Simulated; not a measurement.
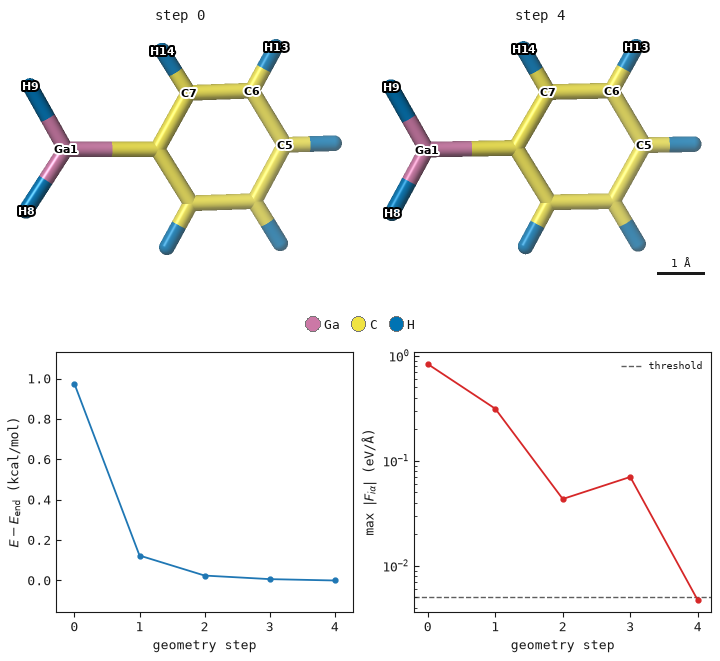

First and last geometry of a relaxation of C₆H₇Ga, with the history of the run. A stick model, seen face on.

The start comes from GFN2-xTB.

Method: RKS PBE0-D4/def2-TZVP.

Input file:
```yaml
crystal:
  periodic: [false, false, false]
  atoms:
    - {symbol: Ga, position_ang: [-0.240490, -1.756190, 2.080540]}
    - {symbol: C, position_ang: [-0.051390, -0.489430, 0.534930]}
    - {symbol: C, position_ang: [0.544090, -0.866010, -0.667360]}
    - {symbol: C, position_ang: [0.657110, 0.038850, -1.708800]}
    - {symbol: C, position_ang: [0.176670, 1.330130, -1.557640]}
    - {symbol: C, position_ang: [-0.417530, 1.719700, -0.367620]}
    - {symbol: C, position_ang: [-0.529850, 0.812360, 0.671290]}
    - {symbol: H, position_ang: [0.286420, -3.250920, 2.033650]}
    - {symbol: H, position_ang: [-0.943700, -1.267830, 3.413950]}
    - {symbol: H, position_ang: [0.919690, -1.880310, -0.778630]}
    - {symbol: H, position_ang: [1.119740, -0.258380, -2.639900]}
    - {symbol: H, position_ang: [0.265620, 2.035800, -2.370910]}
    - {symbol: H, position_ang: [-0.790690, 2.727890, -0.254920]}
    - {symbol: H, position_ang: [-0.995700, 1.104350, 1.611440]}
basis:
  gaussian: {orbitals: def2-TZVP}
hamiltonian: {xc: pbe0, dispersion: d4}
relax: {f_tol: 0.005, max_steps: 150}
```

Command:
```bash
dft run in.yaml --threads 4 --pin off --events-out ev --progress --plain --max-ram 11315MiB
```

Q: What do the curves and the structures tell?

A: It converged. The energy falls by 0.97 kcal/mol in 4 geometry steps. The largest force component goes from 0.83 to 0.0047 eV/Å. The largest move after the best rigid fit is that of H8, 0.15 Å. Largest moves by element: H 0.15 Å, C 0.04 Å, Ga 0.02 Å. Among the contacts that change: Ga1–C2 2.007 → 1.951 Å, Ga1–H8 1.586 → 1.570 Å, Ga1–H9 1.585 → 1.571 Å, C2–C3 1.394 → 1.398 Å. Bond angles that change, for instance: H8–Ga1–H9 117.6° → 121.6°, C2–Ga1–H8 122.7° → 119.3°, Ga1–C2–C7 118.8° → 120.9°.

```
step  E − E(0), kcal/mol  largest force component, eV/Å
   0                0.00                         0.8327
   1               -0.85                         0.3129
   2               -0.95                         0.0432
   3               -0.97                         0.0701
   4               -0.97                         0.0047
```

The PBE0-D4/def2-TZVP relaxation behind this (14 atoms in its input) took 47 s of wall time on 4 threads of Arm Neoverse V1. The host was shared, and the program was a development build.
